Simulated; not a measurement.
**CH$_{5}$AgGeO: density, localisation and related maps**

```xyz
9

C     0.3508    1.0949   -1.3990
Ag   -1.5005   -1.9221   -2.5464
Ge   -1.4662    0.3266   -1.4910
O    -2.1684    0.2844    0.1737
H     1.0286    0.4306   -0.8432
H     0.7472    1.2286   -2.4175
H     0.3098    2.0727   -0.8939
H    -2.4082    1.3265   -2.2058
H    -1.7555   -0.3934    0.7238
```

Geometry: B3LYP-D3(BJ)/def2-SVP; core potentials replace the inner electrons of Ag.

Computed with isolated molecule in a Gaussian basis; Kohn-Sham density functional theory, functional PBE0.

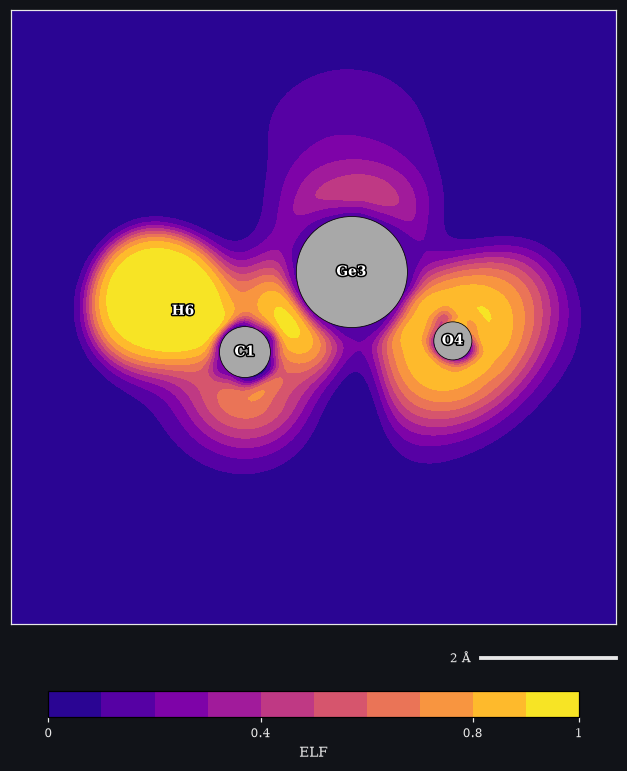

Figure 1. Electron localisation function on the plane of atoms C1, Ge3 and O4. Grey discs cover the atomic cores.

What does the map show?

Answer.
- The plane passes through C, Ge, O and H nuclei.
- Ge–O (1.81 Å): the ELF peaks at about 0.85 in the valence shell of O, 0.6 Å from its nucleus, and is about 0.35 at the midpoint.
- C–Ge (1.97 Å): the ELF peaks at about 0.95 in the valence shell of C, 0.7 Å from its nucleus, and is about 0.70 at the midpoint.
- C–H (1.10 Å): the ELF climbs to about 1 towards the hydrogen, as it does in any bond to H; an ordinary covalent bond to hydrogen.
- The ELF also peaks beside O4, away from the bonds: lone-pair regions.

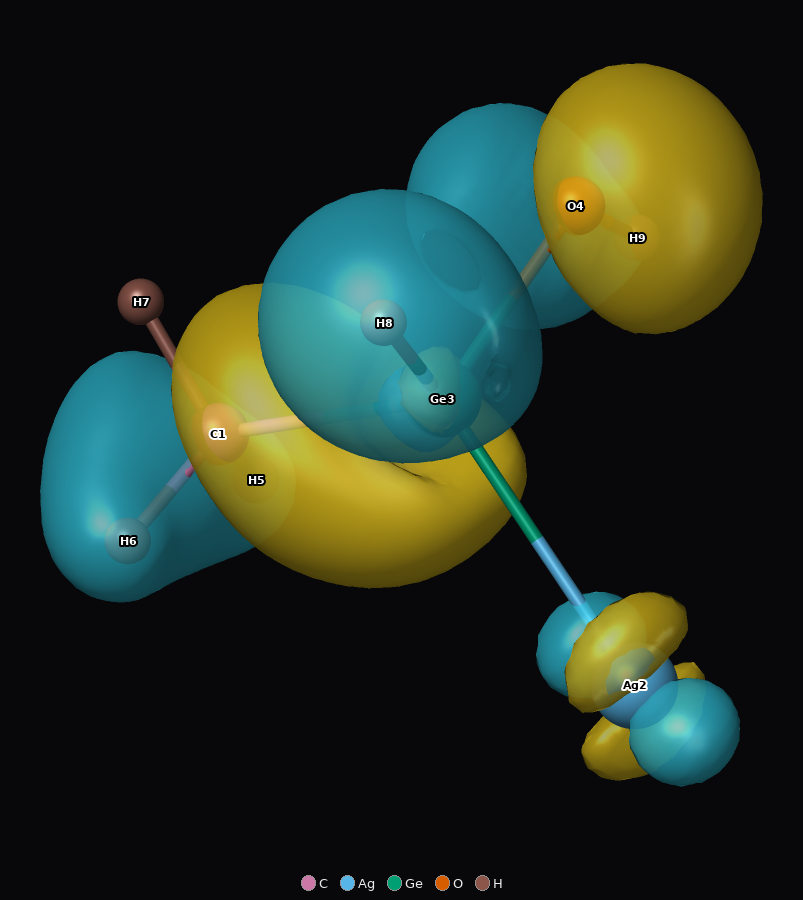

Figure 2. The HOMO−1 at ±0.1 Å⁻³ᐟ² (yellow and cyan are the two phases), seen at a tilt.

Describe this orbital and give its energy.

Answer. It lies mainly on O4 (about 35 %), C1 (about 20 %), Ge3 (about 20 %) and H8 (about 10 %). Its energy is −8.05 eV.

The run behind this (9 atoms in its input) took 9.6 s of wall time on 2 threads of Intel Xeon at 2.7 GHz. Command: `dft run input.yaml --threads 2 --pin off --max-ram 4350MiB --events-out events.jsonl --progress --plain --runs-dir runs`. The host was shared, so the time is rough. The program was a development build.
